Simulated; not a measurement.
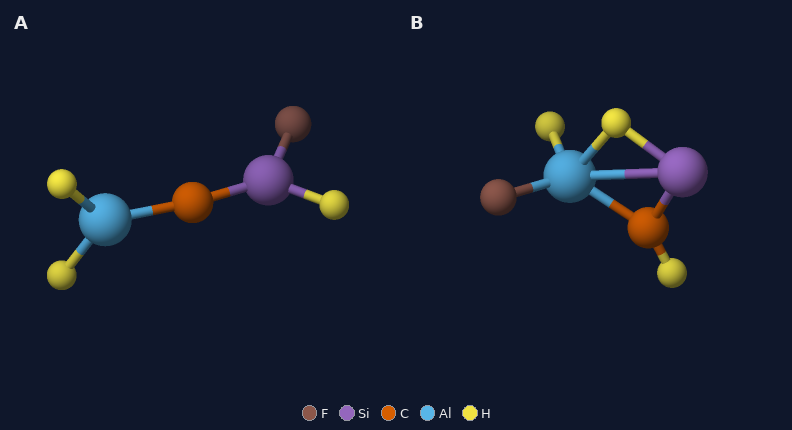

2 stationary structures of one formula. Charge −1, singlet. Geometries: PBE0-D4/def2-TZVPD. Electronic energies: RHF-CCSD(T) (frozen core)/def2-TZVPPD, without zero-point energy. No frequency run is at hand to confirm each as a minimum. Each is one conformer, not always the lowest.

Question: Which is lowest in energy, and by how much?

Answer: B is lowest (C1); A lies 1.990 eV above it (Cs).

Give E(B) − E(A) in eV at these levels too: PBE-D4/def2-TZVPPD; B3LYP-D4/def2-TZVPPD; ωB97M-V/def2-TZVPPD; RHF-CCSD(T) (frozen core)/def2-TZVPPD; PBE0-D4/def2-TZVPPD; r2SCAN-D4/def2-TZVPPD.

```tsv
level	E(B) − E(A) (eV)
PBE-D4/def2-TZVPPD	−1.948
B3LYP-D4/def2-TZVPPD	−1.887
ωB97M-V/def2-TZVPPD	−2.019
RHF-CCSD(T) (frozen core)/def2-TZVPPD	−1.990
PBE0-D4/def2-TZVPPD	−2.035
r2SCAN-D4/def2-TZVPPD	−1.933
```

Cost: 12 timed runs behind this (inputs of 7 atoms) needed 2.5 to 73 s of wall time each (median 4.2 s), on 2 threads of Arm Neoverse V2. The hosts were shared, and the program was a development build.
